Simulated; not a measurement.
# Na2H6Pt: a trial structure relaxed, part 3 of 4

Aim: relax Na2H6Pt from this start, MgV2O6 type (C2/m, No. 12), and see where it ends.

DFT PBE, scalar-relativistic, plane waves, PAW. Earlier steps stand in the parts before.

**4. Relaxing cell and atoms**

File input.yaml:

```yaml
crystal:
  lattice:
    - [4.6205971018, -1.5033157277, 0.0]
    - [4.6205971018, 1.5033157277, 0.0]
    - [-0.1951769583, 0.0, 7.7690022872]
  atoms:
    - { symbol: Na, position: [0.2739932636, 0.2739932636, 0.2328234864] }
    - { symbol: Na, position: [0.7260067364, 0.7260067364, 0.7671765136] }
    - { symbol: H, position: [0.9640836229, 0.9640836229, 0.2085245041] }
    - { symbol: H, position: [0.0359163771, 0.0359163771, 0.7914754959] }
    - { symbol: H, position: [0.2492822125, 0.2492822125, 0.5087038959] }
    - { symbol: H, position: [0.7507177875, 0.7507177875, 0.4912961041] }
    - { symbol: H, position: [0.3956746505, 0.3956746505, 0.958537768] }
    - { symbol: H, position: [0.6043253495, 0.6043253495, 0.041462232] }
    - { symbol: Pt, position: [0.0, 0.0, 0.0] }
basis:
  ecutwfc: 420
kpoints:
  mp_grid: { grid: [14, 14, 6] }
hamiltonian:
  xc: pbe
scf:
  occupations: { method: gaussian, width: 0.1 }
output:
  forces: true
  stress: true
  eigenvalues: true
  write_density: true
  write_potential: true
  elf: true
  volumetric_format: npy
relax:
  adjacent_minimum: "off"
  f_tol: 0.01
  max_steps: 80
  cell: { stress_tol: 0.05 }
```

On the command line:

```
dft run input.yaml --threads 1 --pin off --max-ram 2560MiB --backend cpu --events-out ev --progress --plain --runs-dir out
```

Standard output:

```text
Warning: RAYON_NUM_THREADS=1 ignored (pool sized by the plan → 1); use --threads N
Engine: dft, aarch64-unknown-linux-gnu
Pseudopotentials: kind: paw
Pseudopotential: Na, paw, valence charge 9, recommended cutoff 420 eV (normal), Na.paw
Pseudopotential: H, paw, valence charge 1, recommended cutoff 420 eV (normal), H.paw
Pseudopotential: Pt, paw, valence charge 18, recommended cutoff 420 eV (normal), Pt.paw
Functional definition: PBE
  parameter kappa = 0.804
  parameter beta = 0.06672455060314922
  exchange = pbe_x(kappa = kappa, mu = beta*pi^2/3)
  correlation = pbe_c(beta = beta)
Crystal: 9 atoms, lattice volume = 107.930 Å³
Basis set: ecut = 420 eV, 2087 PW (Γ), exchange–correlation on 72×72×108 points (8 copies of the dense FFT grid, shifted against one another)
Bands: 30, of which v1, the nominal top of the filled ones, is band 21 counted from 1 (20 counted from 0)
Symmetry: 4 space group operations
Space group: C2/m (ITA 12), of the structure as read, at distance tolerance 4.8e-5 Å
k-points: 324 of 1176
Non-local potential: Na, projectors of the file, l = 0: 3, l = 1: 2, l = 2: 1
Non-local potential: H, projectors of the file, l = 0: 2, l = 1: 1
Non-local potential: Pt, projectors of the file, l = 0: 3, l = 1: 2, l = 2: 2, l = 3: 1
PAW form: soft (Blöchl's): semilocal exchange-correlation on the pseudo side does not see the compensation charge
PAW one-centre angular grid: Na, 110 points (default); XC on 64 Gauss nodes
PAW one-centre angular grid: H, 110 points (default); XC on 64 Gauss nodes
PAW one-centre angular grid: Pt, 590 points (default); XC on 64 Gauss nodes
Initial density: superposition of atomic densities (neutral atoms: chi_scale 0, normalization atom), corrected by the library's trained network
Initial wavefunctions: pseudopotential atomic-orbital guess
Functional: x = pbe(κ = 0.804, μ = 0.2195149727645171), c = pbe(β = 0.06672455060314922)
SCF iter   1: F=—  HF=-15591.145894 eV  |F-HF|=—  |Δ(HF+E_count)|=         —  Δρ=6.98e-3  dr2=1.05e-1  ethr=1.77e-3  ⟨swp⟩=6.0  Hψ=41767  notcnv=0  defer=226
preconditioner: auto → LDOS  [metal: Δε(μ)=0.019 eV  Ē_g=10.034 eV  σ=0.100 eV  W_gap=0.11  n_scr=18 (ndim 8)  ℏωp=15.2 eV  f_vac=0.172  D(μ)=1.69/eV (n_scr^D=10)  β→1.0]
SCF iter   2: F=—  HF=-15591.123095 eV  |F-HF|=—  |Δ(HF+E_count)|=   2.28e-2  Δρ=2.07e-3  dr2=3.27e-3  ethr=2.50e-4  ⟨swp⟩=2.2  Hψ=17531  notcnv=0  defer=822
SCF iter   3: F=—  HF=-15591.123383 eV  |F-HF|=—  |Δ(HF+E_count)|=   2.88e-4  Δρ=1.24e-3  dr2=1.67e-3  ethr=7.78e-6  ⟨swp⟩=2.0  Hψ=15828  notcnv=0  defer=822
SCF iter   4: F=—  HF=-15591.123001 eV  |F-HF|=—  |Δ(HF+E_count)|=   3.81e-4  Δρ=4.48e-4  dr2=2.37e-4  ethr=3.98e-6  ⟨swp⟩=2.0  Hψ=15335  notcnv=0  defer=822
SCF iter   5: F=—  HF=-15591.123017 eV  |F-HF|=—  |Δ(HF+E_count)|=   1.60e-5  Δρ=1.23e-4  dr2=1.34e-5  ethr=5.65e-7  ⟨swp⟩=2.5  Hψ=13147  notcnv=0  defer=822
SCF iter   6: F=—  HF=-15591.122992 eV  |F-HF|=—  |Δ(HF+E_count)|=   2.52e-5  Δρ=2.49e-5  dr2=7.91e-7  ethr=3.18e-8  ⟨swp⟩=2.1  Hψ=12839  notcnv=0  defer=822
SCF iter   7: F=-15591.122992 eV  HF=-15591.122992 eV  |F-HF|=1.10e-8  |Δ(HF+E_count)|=   1.92e-7  Δρ=4.45e-6  dr2=3.05e-8  ethr=2.38e-10  ⟨swp⟩=13.5  Hψ=65287  notcnv=0
SCF 1 converged in 7 iterations: F = -15591.122992 eV  dr2 = 3.05e-8
relax step   1: F+E_penalty+E_count = -15591.12299235 eV  Δ(F+E_penalty+E_count) = +0.000e0 eV  max|allowed force component| = 8.261e-2 eV/Å  Δτ_max = 0.0000 Å  P = -0.111 GPa  Ω = 107.930 Å³  (7 SCF iters, dr2 threshold 1.00e-7 eV, accepted)
Crystal: 9 atoms, lattice volume = 107.417 Å³
Basis set: ecut = 420 eV, 2067 PW (Γ), exchange–correlation on 72×72×108 points (8 copies of the dense FFT grid, shifted against one another)
Initial density: handed on by an earlier stage of this run
Initial wavefunctions: those handed on with the density
iter 1 solved again at ethr=3.18e-4 eV; its pass at ethr=3.10e-3 eV (dr2=1.34e-1 eV) is discarded
SCF iter   1: F=—  HF=-15591.157358 eV  |F-HF|=—  |Δ(HF+E_count)|=         —  Δρ=6.69e-3  dr2=1.32e-1  ethr=3.18e-4  ⟨swp⟩=1.3  Hψ=48651  notcnv=0
preconditioner: auto → LDOS  [metal: Δε(μ)=0.009 eV  Ē_g=9.946 eV  σ=0.100 eV  W_gap=0.05  n_scr=18 (ndim 8)  ℏωp=15.2 eV  f_vac=0.175  D(μ)=1.14/eV (n_scr^D=4)  β→1.0]
SCF iter   2: F=—  HF=-15591.307510 eV  |F-HF|=—  |Δ(HF+E_count)|=   1.50e-1  Δρ=1.39e-2  dr2=9.33e-1  ethr=3.15e-4  ⟨swp⟩=3.0  Hψ=17255  notcnv=0  defer=13  recentre
preconditioner: auto → Resta (q_TF=auto, 2.333 Å⁻¹)  ε∞=3.2  [insulator: Δε(μ)=0.136 eV  Ē_g=10.184 eV  σ=0.100 eV  W_gap=0.64  n_scr=18 (ndim 8)  ℏωp=15.2 eV  f_vac=0.179  D(μ)=0.29/eV (n_scr^D=0)  ε∞_Penn≈3.2  β→0.5]
SCF iter   3: F=—  HF=-15591.129560 eV  |F-HF|=—  |Δ(HF+E_count)|=   1.78e-1  Δρ=2.56e-3  dr2=1.47e-2  ethr=3.15e-4  ⟨swp⟩=2.0  Hψ=15618  notcnv=0  defer=834
SCF iter   4: F=—  HF=-15591.134832 eV  |F-HF|=—  |Δ(HF+E_count)|=   5.27e-3  Δρ=4.34e-3  dr2=9.03e-2  ethr=3.49e-5  ⟨swp⟩=1.1  Hψ=12110  notcnv=0  defer=788  recentre
SCF iter   5: F=—  HF=-15591.128323 eV  |F-HF|=—  |Δ(HF+E_count)|=   6.51e-3  Δρ=3.36e-4  dr2=3.49e-4  ethr=3.49e-5  ⟨swp⟩=1.3  Hψ=9462  notcnv=0  defer=786
SCF iter   6: F=—  HF=-15591.128578 eV  |F-HF|=—  |Δ(HF+E_count)|=   2.55e-4  Δρ=7.05e-4  dr2=2.44e-3  ethr=8.30e-7  ⟨swp⟩=1.8  Hψ=11345  notcnv=0  defer=809
SCF iter   7: F=—  HF=-15591.128418 eV  |F-HF|=—  |Δ(HF+E_count)|=   1.60e-4  Δρ=2.07e-4  dr2=1.87e-4  ethr=8.30e-7  ⟨swp⟩=1.8  Hψ=9804  notcnv=0  defer=809
SCF iter   8: F=—  HF=-15591.128411 eV  |F-HF|=—  |Δ(HF+E_count)|=   7.09e-6  Δρ=1.36e-4  dr2=8.53e-5  ethr=4.45e-7  ⟨swp⟩=1.0  Hψ=9730  notcnv=0  defer=816
SCF iter   9: F=—  HF=-15591.128406 eV  |F-HF|=—  |Δ(HF+E_count)|=   4.72e-6  Δρ=6.45e-5  dr2=2.02e-5  ethr=2.03e-7  ⟨swp⟩=1.0  Hψ=8868  notcnv=0  defer=816
SCF iter  10: F=—  HF=-15591.128405 eV  |F-HF|=—  |Δ(HF+E_count)|=   1.38e-6  Δρ=1.76e-5  dr2=1.53e-6  ethr=4.80e-8  ⟨swp⟩=1.0  Hψ=8868  notcnv=0  defer=816
SCF iter  11: F=-15591.128404 eV  HF=-15591.128404 eV  |F-HF|=2.96e-10  |Δ(HF+E_count)|=   1.10e-7  Δρ=7.16e-7  dr2=9.29e-10  ethr=1.02e-9  ⟨swp⟩=12.3  Hψ=59601  notcnv=0
SCF 2 converged in 11 iterations: F = -15591.128404 eV  dr2 = 9.29e-10
relax step   2: F+E_penalty+E_count = -15591.12840440 eV  Δ(F+E_penalty+E_count) = -5.412e-3 eV  max|allowed force component| = 7.029e-2 eV/Å  Δτ_max = 0.0600 Å  P = -0.163 GPa  Ω = 107.417 Å³  energy of the carried Pulay correction = +3.765e-4 eV  (11 SCF iters, dr2 threshold 4.30e-7 eV, accepted)
Crystal: 9 atoms, lattice volume = 106.658 Å³
Basis set: ecut = 420 eV, 2051 PW (Γ), exchange–correlation on 72×72×108 points (8 copies of the dense FFT grid, shifted against one another)
iter 1 solved again at ethr=5.18e-6 eV; its pass at ethr=3.10e-3 eV (dr2=2.18e-3 eV) is discarded
SCF iter   1: F=—  HF=-15591.131419 eV  |F-HF|=—  |Δ(HF+E_count)|=         —  Δρ=1.57e-3  dr2=2.44e-3  ethr=5.18e-6  ⟨swp⟩=2.0  Hψ=46284  notcnv=0
preconditioner: auto → LDOS  [metal: Δε(μ)=0.003 eV  Ē_g=10.040 eV  σ=0.100 eV  W_gap=0.01  n_scr=18 (ndim 8)  ℏωp=15.3 eV  f_vac=0.175  D(μ)=2.14/eV (n_scr^D=10)  β→1.0]
SCF iter   2: F=—  HF=-15591.130989 eV  |F-HF|=—  |Δ(HF+E_count)|=   4.30e-4  Δρ=5.33e-4  dr2=2.26e-4  ethr=5.18e-6  ⟨swp⟩=2.0  Hψ=12523  notcnv=0
SCF iter   3: F=—  HF=-15591.131076 eV  |F-HF|=—  |Δ(HF+E_count)|=   8.72e-5  Δρ=2.67e-4  dr2=1.09e-4  ethr=5.39e-7  ⟨swp⟩=2.0  Hψ=16528  notcnv=0
SCF iter   4: F=—  HF=-15591.131059 eV  |F-HF|=—  |Δ(HF+E_count)|=   1.64e-5  Δρ=1.20e-4  dr2=2.22e-5  ethr=2.60e-7  ⟨swp⟩=1.0  Hψ=9720  notcnv=0
SCF iter   5: F=—  HF=-15591.131055 eV  |F-HF|=—  |Δ(HF+E_count)|=   4.06e-6  Δρ=2.89e-5  dr2=1.30e-6  ethr=5.30e-8  ⟨swp⟩=2.0  Hψ=10527  notcnv=0
SCF iter   6: F=-15591.131055 eV  HF=-15591.131055 eV  |F-HF|=4.13e-9  |Δ(HF+E_count)|=   1.74e-7  Δρ=3.48e-6  dr2=1.42e-8  ethr=7.35e-10  ⟨swp⟩=9.9  Hψ=61302  notcnv=0
SCF 3 converged in 6 iterations: F = -15591.131055 eV  dr2 = 1.42e-8
  Residual-converged pass: ⟨swp⟩=1.0  Hψ=11017  notcnv=0  max |occ|·‖R‖ = 7.1e-9 eV (tolerance 1.0e-8 eV)  dr2=1.42e-8  dr2_onsite=8.63e-10  max |Δocc| = 9.7e-11
relax step   3: F+E_penalty+E_count = -15591.13105515 eV  Δ(F+E_penalty+E_count) = -2.651e-3 eV  max|allowed force component| = 5.204e-2 eV/Å  Δτ_max = 0.0177 Å  P = -0.014 GPa  Ω = 106.658 Å³  energy of the carried Pulay correction = +9.374e-4 eV  (6 SCF iters, dr2 threshold 3.09e-7 eV, accepted)
[... from here on, the SCF cycles and remarks between the steps are left out ...]
relax step   4: F+E_penalty+E_count = -15591.13238478 eV  Δ(F+E_penalty+E_count) = -1.330e-3 eV  max|allowed force component| = 1.606e-2 eV/Å  Δτ_max = 0.0209 Å  P = +0.056 GPa  Ω = 106.503 Å³  energy of the carried Pulay correction = +1.052e-3 eV  (6 SCF iters, dr2 threshold 1.69e-7 eV, accepted)
relax step   5: F+E_penalty+E_count = -15591.13224449 eV  Δ(F+E_penalty+E_count) = +1.403e-4 eV  max|allowed force component| = 1.110e-1 eV/Å  Δτ_max = 0.0330 Å  P = -0.272 GPa  Ω = 106.379 Å³  energy of the carried Pulay correction = +1.144e-3 eV  (6 SCF iters, dr2 threshold 3.27e-8 eV, rejected (line search))
relax step   6: F+E_penalty+E_count = -15591.13299359 eV  Δ(F+E_penalty+E_count) = -6.088e-4 eV  max|allowed force component| = 7.328e-3 eV/Å  Δτ_max = 0.0164 Å  P = -0.010 GPa  Ω = 106.517 Å³  energy of the carried Pulay correction = +1.042e-3 eV  (8 SCF iters, accepted)
relax step   7: F+E_penalty+E_count = -15591.13352852 eV  Δ(F+E_penalty+E_count) = -5.349e-4 eV  max|allowed force component| = 1.965e-2 eV/Å  Δτ_max = 0.0337 Å  P = -0.058 GPa  Ω = 106.246 Å³  energy of the carried Pulay correction = +1.243e-3 eV  (8 SCF iters, accepted)
relax step   8: F+E_penalty+E_count = -15591.13361304 eV  Δ(F+E_penalty+E_count) = -8.452e-5 eV  max|allowed force component| = 4.448e-3 eV/Å  Δτ_max = 0.0056 Å  P = -0.023 GPa  Ω = 106.220 Å³  energy of the carried Pulay correction = +1.262e-3 eV  (5 SCF iters, dr2 threshold 2.41e-8 eV, accepted)
relax step   9: F+E_penalty+E_count = -15591.13244114 eV  Δ(F+E_penalty+E_count) = +1.172e-3 eV  max|allowed force component| = 4.084e-3 eV/Å  Δτ_max = 0.0000 Å  P = -0.028 GPa  Ω = 106.220 Å³  stress off target by 5.83e-2 GPa  SCF on the basis re-selected at this cell (its energy is not comparable with the rows above)  (6 SCF iters)
relax step  10: F+E_penalty+E_count = -15591.13257030 eV  Δ(F+E_penalty+E_count) = -1.292e-4 eV  max|allowed force component| = 3.424e-3 eV/Å  Δτ_max = 0.0026 Å  P = -0.000 GPa  Ω = 106.102 Å³  energy of the carried Pulay correction = +8.860e-5 eV  (6 SCF iters, dr2 threshold 8.51e-9 eV, accepted)
iter 1 solved again at ethr=7.97e-8 eV; its pass at ethr=3.10e-3 eV (dr2=3.35e-5 eV) is discarded
SCF iter   1: F=—  HF=-15591.132368 eV  |F-HF|=—  |Δ(HF+E_count)|=         —  Δρ=1.83e-5  dr2=1.18e-8  ethr=7.97e-8  ⟨swp⟩=3.4  Hψ=64968  notcnv=0
preconditioner: auto → LDOS  [metal: Δε(μ)=0.003 eV  Ē_g=10.053 eV  σ=0.100 eV  W_gap=0.01  n_scr=18 (ndim 8)  ℏωp=15.3 eV  f_vac=0.170  D(μ)=2.09/eV (n_scr^D=10)  β→1.0]
SCF iter   2: F=—  HF=-15591.132480 eV  |F-HF|=—  |Δ(HF+E_count)|=   1.11e-4  Δρ=2.17e-6  dr2=2.33e-9  ethr=2.81e-11  ⟨swp⟩=3.0  Hψ=19092  notcnv=0
SCF iter   3: F=—  HF=-15591.132480 eV  |F-HF|=—  |Δ(HF+E_count)|=   3.94e-9  Δρ=7.46e-7  dr2=3.36e-10  ethr=5.56e-12  ⟨swp⟩=2.2  Hψ=14640  notcnv=0
SCF iter   4: F=—  HF=-15591.132480 eV  |F-HF|=—  |Δ(HF+E_count)|=   4.58e-9  Δρ=3.38e-7  dr2=1.16e-10  ethr=1.00e-12  ⟨swp⟩=7.6  Hψ=46440  notcnv=0
SCF iter   5: F=-15591.132480 eV  HF=-15591.132480 eV  |F-HF|=3.64e-12  |Δ(HF+E_count)|=  3.64e-12  Δρ=7.69e-8  dr2=5.99e-12  ethr=1.00e-12  ⟨swp⟩=6.0  Hψ=36833  notcnv=0
SCF 11 converged in 5 iterations: F = -15591.132480 eV  dr2 = 5.99e-12
relax step  11: F+E_penalty+E_count = -15591.13247975 eV  Δ(F+E_penalty+E_count) = +9.054e-5 eV  max|allowed force component| = 3.438e-3 eV/Å  Δτ_max = 0.0000 Å  P = -0.000 GPa  Ω = 106.102 Å³  stress off target by 8.18e-3 GPa  SCF on the basis re-selected at this cell (its energy is not comparable with the rows above)  (5 SCF iters)
basis re-selected at this cell: Δ(F+E_penalty+E_count) = +9.054e-5 eV, ΔP = -0.000 GPa vs the last step (what re-selecting the basis moved, of the pressure what is left beyond the Pulay correction that the steps carried, after the strain that the cell walked since its last selection, with what the two solves' SCF thresholds leave and, on support functions, any second-order correction that the steps lacked; it is no measure of the basis error at this ecutwfc). This SCF's stress stands 8.18e-3 GPa from its target on what of the cell is left free (relax.cell.stress_tol is 5.00e-2 GPa) and its largest allowed force component is 3.44e-3 eV/Å (relax.f_tol is 1.00e-2 eV/Å): within both
SCF converged after 5 iterations
Free energy (F): -15591.132480 eV
Harris-Foulkes:  -15591.132480 eV  (|F-HF|=3.64e-12)
Internal energy: -15591.122015 eV  (E = F + TS)
E sigma→0 (E₀):  -15591.127247 eV
Entropy (-TS):   -0.010465 eV (-1.163 meV/atom)
Fermi energy:    4.572515 eV
--- Per-component energies (eV) ---
  E_band       = -917.295761
  E_kinetic    = 957.706506
  E_local      = -6910.029177  (includes V_loc(G=0)·N_el)
  E_nonlocal   = 435.931315
  E_hartree    = 2721.313057
  E_xc         = -393.748553
  E_vxc        = -472.809823  (∫ρ·V_xc dr)
  E_paw        = -9982.329935  (= ΣΔE_a)
  E_vpaw       = -370.714063  (= ΣTr[D̂ρ^β])
  E_aug_tail   = -0.006622  (compensation charges beyond the density's cutoff)
  E_ewald      = -2419.958605
  E_smearing   = -0.010465  (= −TS)
  E_closure    = -0.000000  (closes the sum)
  Σ components = -15591.132480   (vs F -15591.132480, Δ=0.00e0)
--- Forces (eV/Å), atoms counted from 1 ---
  atom   1  Na     0.00043363     0.00000000    -0.00071410
  atom   2  Na    -0.00043363    -0.00000000     0.00071410
  atom   3  H      0.00114759    -0.00000000    -0.00096477
  atom   4  H     -0.00114759     0.00000000     0.00096477
  atom   5  H     -0.00068204    -0.00000000     0.00131576
  atom   6  H      0.00068204     0.00000000    -0.00131576
  atom   7  H      0.00343832    -0.00000000     0.00018320
  atom   8  H     -0.00343832     0.00000000    -0.00018320
  atom   9  Pt     0.00000000     0.00000000     0.00000000
  max |Σ_I F_I| component: 2.02e-28 eV/Å
--- Stress (GPa, compression-positive) ---
       -0.007873      -0.000000       0.001550
       -0.000000       0.007258      -0.000000
        0.001550      -0.000000      -0.000320
  P = ⅓ Tr σ = -0.0003 GPa (-0.003 kbar)
--- Band table (eV; the first three rows and the last of 324) ---
  k-point 0: bands = ["-94.7268", "-49.0304", "-48.9866", "-48.7769", "-48.0352", "-48.0347", "-19.9488", "-19.9426", "-19.9331", "-19.9322", "-19.9299", "-19.9204", "-5.3232", "-2.8493", "-1.7937", "-0.0726", "0.0657", "0.7581", "1.3103", "1.3402", "1.7078", "6.8455", "7.9653", "8.9301", "9.5733", "10.3559", "11.2102", "11.3090", "11.9983", "13.6103"]
  k-point 1: bands = ["-94.7268", "-49.0304", "-48.9866", "-48.7769", "-48.0351", "-48.0347", "-19.9482", "-19.9428", "-19.9330", "-19.9323", "-19.9295", "-19.9212", "-5.3205", "-2.8246", "-1.8785", "-0.0004", "0.0787", "0.7576", "1.3115", "1.3402", "1.7078", "6.6750", "8.0327", "9.1597", "9.5888", "10.0298", "11.1305", "11.3849", "12.3850", "13.5263"]
  k-point 2: bands = ["-94.7268", "-49.0304", "-48.9866", "-48.7769", "-48.0351", "-48.0348", "-19.9471", "-19.9431", "-19.9329", "-19.9324", "-19.9282", "-19.9233", "-5.3149", "-2.7637", "-2.0454", "0.0477", "0.1883", "0.7564", "1.3142", "1.3402", "1.7077", "6.4028", "8.1390", "9.4344", "9.6282", "9.8192", "11.0326", "11.3991", "12.5393", "13.7318"]
  k-point 323: bands = ["-94.7268", "-49.0303", "-48.9866", "-48.7773", "-48.0349", "-48.0347", "-19.9473", "-19.9462", "-19.9329", "-19.9326", "-19.9279", "-19.9258", "-4.9233", "-2.6929", "-1.8653", "-0.5895", "0.2729", "0.5159", "0.9042", "1.3755", "1.7094", "7.0542", "7.1653", "7.4998", "8.6837", "10.8636", "11.3121", "13.4091", "13.5227", "15.3910"]
--- Relaxed structure (9 steps of the walk, 8 accepted, 2 SCFs on fresh bases) ---
  F+E_penalty+E_count = -15591.13247975 eV   max|allowed force component| = 3.438e-3 eV/Å   (the final SCF, on the basis selected at the relaxed cell)
  cell:  # Å, volume = 106.1022 Å³
    - [4.552578925553311, -1.493017725498542, -0.0610126911871542]
    - [4.552578925553311, 1.493017725498542, -0.0610126911871542]
    - [-0.29488964618027497, 1.3299058746227934e-17, 7.808931377875927]
  atoms:
    - { symbol: Na, position: [0.2792459404667914, 0.2792459404667914, 0.2405239725616227] }
    - { symbol: Na, position: [0.7207540595332089, 0.7207540595332089, 0.7594760274383773] }
    - { symbol: H, position: [0.9751629313698357, 0.9751629313698357, 0.2092422190903116] }
    - { symbol: H, position: [0.024837068630164254, 0.024837068630164254, 0.7907577809096885] }
    - { symbol: H, position: [0.24913866011232572, 0.24913866011232572, 0.5086628827509375] }
    - { symbol: H, position: [0.7508613398876743, 0.7508613398876743, 0.49133711724906254] }
    - { symbol: H, position: [0.3900530242741944, 0.3900530242741944, 0.9641323992393759] }
    - { symbol: H, position: [0.6099469757258056, 0.6099469757258056, 0.03586760076062413] }
    - { symbol: Pt, position: [5.709578626249012e-20, 5.709578626249015e-20, -1.2404878114392969e-20] }
```

Wall time 9.1 min (1 thread of Arm Neoverse V1, shared host); peak memory 0.99 GiB.

The steps of the relaxation:

```csv
step,E - E(step 1) (eV/cell),largest force component (eV/Å),pressure (GPa),volume (Å³)
1,0.0000,0.0826,-0.11,107.93
2,-0.0054,0.0703,-0.16,107.42
3,-0.0081,0.0520,-0.01,106.66
4,-0.0094,0.0161,0.06,106.50
5,-0.0093,0.1110,-0.27,106.38
6,-0.0100,0.0073,-0.01,106.52
7,-0.0105,0.0197,-0.06,106.25
8,-0.0106,0.0044,-0.02,106.22
9,-0.0094,0.0041,-0.03,106.22
10,-0.0096,0.0034,0.00,106.10
11,-0.0095,0.0034,0.00,106.10
```

Step 1 is the start. Steps 9, 11 each repeat the geometry before them on a plane-wave basis chosen anew, so the energy can jump there without any move. Step 5 was tried and not accepted.

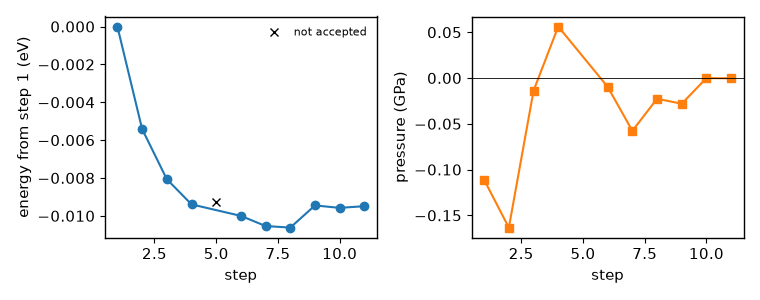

Energy and pressure along the relaxation.

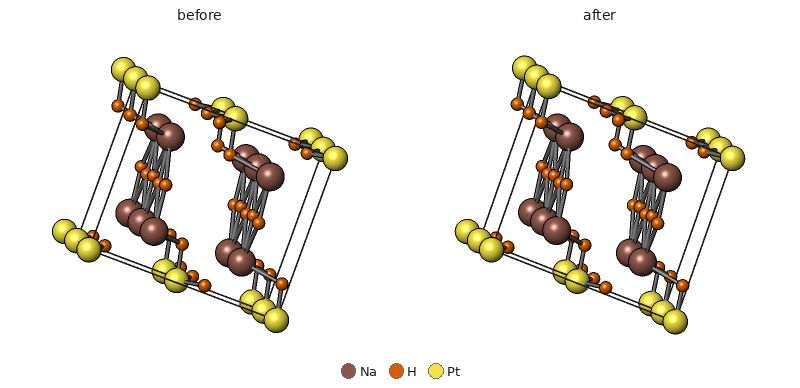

The structure before (left) and after (right) the relaxation, drawn at the same scale.

Lengths and angles in the start's conventional setting:

|  | before | after | change |
| --- | --- | --- | --- |
| a (Å) | 9.241 | 9.106 | -1.5 % |
| b (Å) | 3.007 | 2.986 | -0.7 % |
| c (Å) | 7.771 | 7.814 | +0.6 % |
| β (°) | 91.44 | 92.93 | +1.6 % |
| volume (Å³/atom) | 11.99 | 11.79 | -1.7 % |
| shortest distance (Å) | 1.509 | 1.499 | -0.7 % |
| space group (0.01 Å) | C2/m | C2/m | same |

The run keeps the 4 symmetry operations of the start, so it could not have lowered the symmetry.

Axes a, b and c in the maps are those of this run's conventional cell (a, b, c = 9.106, 2.986, 7.814 Å).

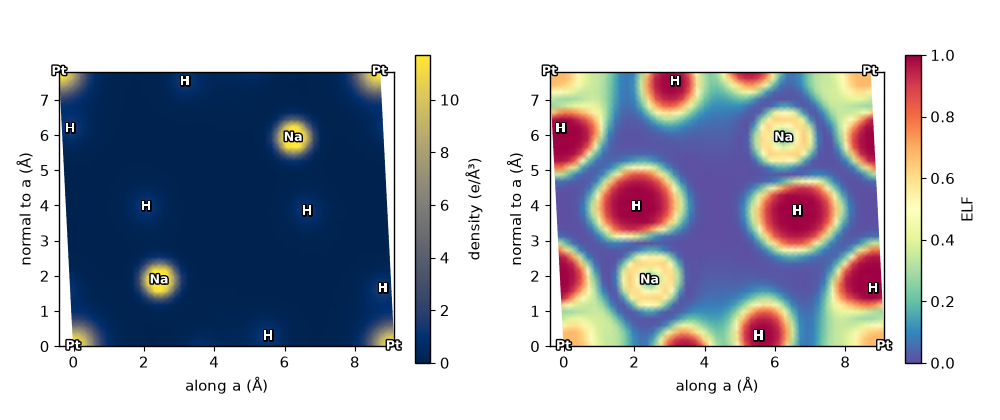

Density (left) and ELF (right) in a lattice plane of the grid's cell (edges 9.11 and 7.81 Å, at 0.000 of the third edge), which holds Na and H and Pt. Only atoms in the plane are labelled; the density scale stops at 11.70 e/Å³. Both are smooth fields of the valence electrons: close to the nuclei they are not physical.

Maxima of ELF outside the ion cores: 1.00 at H.

(Part 3 of 4 ends here.)
